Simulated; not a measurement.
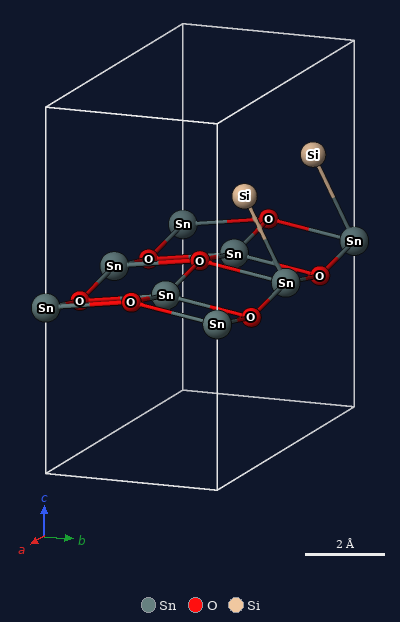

Figure 1. The starting structure (ball-and-stick view of the 2 × 1 repeat of the cell, with the vacuum cut short, seen slightly off an axis). An atom can appear more than once, as a periodic image.

# Run report: Sn2SiO2, geometry relaxation (part 1 of 3)

The run: geometry relaxation of Sn2SiO2 (slab, 5 atoms in the cell). Method and program: DFT PBE+D3(BJ), scalar-relativistic, plane waves, PAW, PAW set soft_1, spin-polarised.

The input holds or restrains some coordinates. Forces given for the steps count only the free coordinates.

### Input file
```yaml
crystal:
  lattice:
    - [4.7229739065, 0.0, 0.0]
    - [0.0, 4.7229739065, 0.0]
    - [0.0, 0.0, 16.2274797688]
  atoms:
    - { symbol: Sn, position: [0.0, 0.0, 0.2689105115] }
    - { symbol: Sn, position: [0.5, 0.5, 0.2689105115] }
    - { symbol: O, position: [0.0, 0.5, 0.2913255685] }
    - { symbol: O, position: [0.5, 0.0, 0.2464954544] }
    - { symbol: Si, position: [0.1, 0.8, 0.4107932973], spin: 2.0 }
basis:
  ecutwfc: 420
kpoints:
  mp_grid: { grid: [6, 6, 1] }
hamiltonian:
  xc: pbe
  pseudopotentials: { kind: paw, paw: { folder: soft_1 } }
  dispersion: d3bj
scf:
  occupations: { method: gaussian, width: 0.05 }
output:
  forces: true
  eigenvalues: true
  populations: true
magnetization:
  spin_polarized: true
relax:
  adjacent_minimum: "off"
  f_tol: 0.025
  max_steps: 16
  constraints: [{ sites: [0, 1, 2, 3] }, { sites: [4], fix: xy }]
efield:
  axis: 3
  dipole_correction: true
  ramp_width: 0.04
```

Run on 1 thread of Arm Neoverse V2, 24 GiB of memory available, shared host.

Launch command:
```bash
dft run input.yaml --threads 1 --pin off --max-ram 3072MiB --backend cpu --events-out ev --progress --plain --runs-dir out
```

### Log
```
Engine: dft, aarch64-unknown-linux-gnu
Pseudopotentials: kind: paw
Pseudopotential: Sn, paw, valence charge 14, recommended cutoff 420 eV (normal), [file]
Pseudopotential: O, paw, valence charge 6, recommended cutoff 420 eV (normal), [file]
Pseudopotential: Si, paw, valence charge 4, recommended cutoff 420 eV (normal), [file]
Functional definition: PBE
  parameter kappa = 0.804
  parameter beta = 0.06672455060314922
  exchange = pbe_x(kappa = kappa, mu = beta*pi^2/3)
  correlation = pbe_c(beta = beta)
Crystal: 5 atoms, lattice volume = 361.978 Å³
Basis set: ecut = 420 eV, 7079 PW (Γ), exchange–correlation on 64×64×240 points (8 copies of the dense FFT grid, shifted against one another)
Bands: 28, of which v1, the nominal top of the filled ones, is band 22 counted from 1 (21 counted from 0)
Symmetry: 1 space group operations
k-points: 20 of 36 (time reversal used)
Non-local potential: Sn, projectors of the file, l = 0: 2, l = 1: 2, l = 2: 2, l = 3: 1
Non-local potential: O, projectors of the file, l = 0: 2, l = 1: 2, l = 2: 1
Non-local potential: Si, projectors of the file, l = 0: 2, l = 1: 2, l = 2: 1
PAW form: soft (Blöchl's): semilocal exchange-correlation on the pseudo side does not see the compensation charge
PAW one-centre angular grid: Sn, 590 points (default); XC on 64 Gauss nodes
PAW one-centre angular grid: O, 110 points (default); XC on 64 Gauss nodes
PAW one-centre angular grid: Si, 110 points (default); XC on 64 Gauss nodes
Initial density: superposition of atomic densities (neutral atoms: chi_scale 0, normalization atom)
Starting moments: Σ|m| = 2 μB on 1 of 5 sites
Initial wavefunctions: pseudopotential atomic-orbital guess
Functional: x = pbe(κ = 0.804, μ = 0.2195149727645171), c = pbe(β = 0.06672455060314922)
```
